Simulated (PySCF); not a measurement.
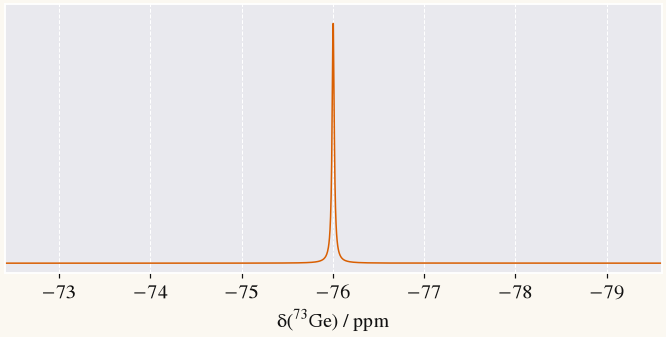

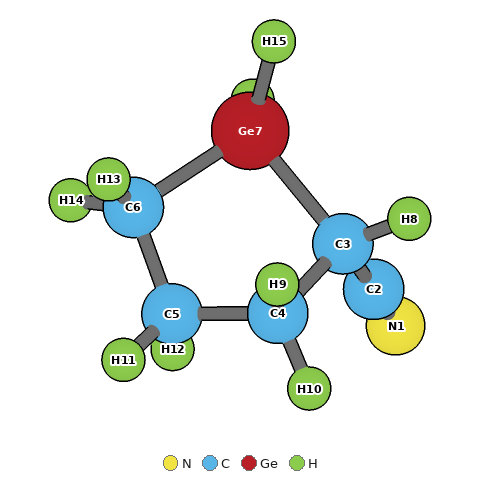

Spectrum and numbered structure of C₅H₉GeN, SMILES N#C[C@@H]1CC[CH2][GeH2]1, singlet. GIAO shifts, PBE0/pcSseg-1 (IEF-PCM tetrahydrofuran) in PySCF, at a PBE0-D3(BJ)/def2-SVP geometry (no frequency check), against GeMe₄ for ⁷³Ge computed at the same level. fully decoupled, line heights follow the number of nuclei, widths are arbitrary (no quadrupolar broadening); values of one conformer, averaged over methyl-type rotors and exact or near symmetry; other conformers aren't averaged in.

### Where does the ⁷³Ge line lie?

At −76.0 ppm (Ge7).

Caveats: relativity, spin-orbit coupling included, is left out, which matters for Ge nuclei and their neighbours.

Run time: the PBE0/pcSseg-1 NMR shielding run behind this (16 atoms in its input) needed 43 s of wall time on one thread of AMD EPYC 7R43, with a peak memory of 1.1 GiB. The host was shared, so the time is rough.
